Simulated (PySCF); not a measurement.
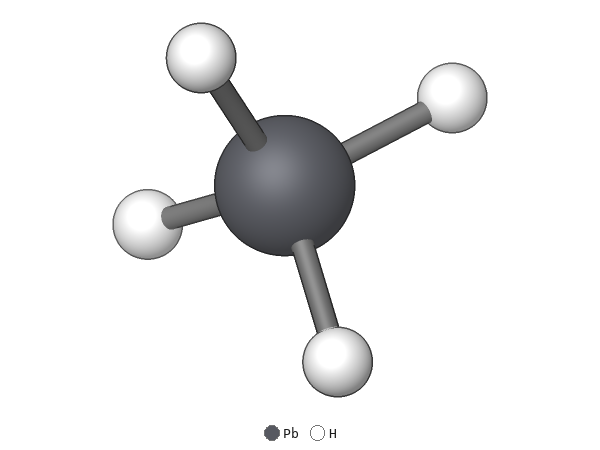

The geometry was computed by an optimisation with PBE0/x2c-TZVP (spin-free X2C). Level of theory: RKS-based PBE0, Pb x2c-TZVPall, H x2c-TZVPall; spin-free X2C-1e, Gaussian nucleus; density fitting (PySCF 2.14.0).

### Give the HOMO–LUMO gap at this level.

8.58 eV.

### Give the HOMO energy (Kohn–Sham orbital) at this level.

−8.93 eV.

### What is the mean static polarisability?

46.2 bohr³.

Timing: the PySCF run behind this (5 atoms in its input) took 78 s on 2 threads (processor not recorded).
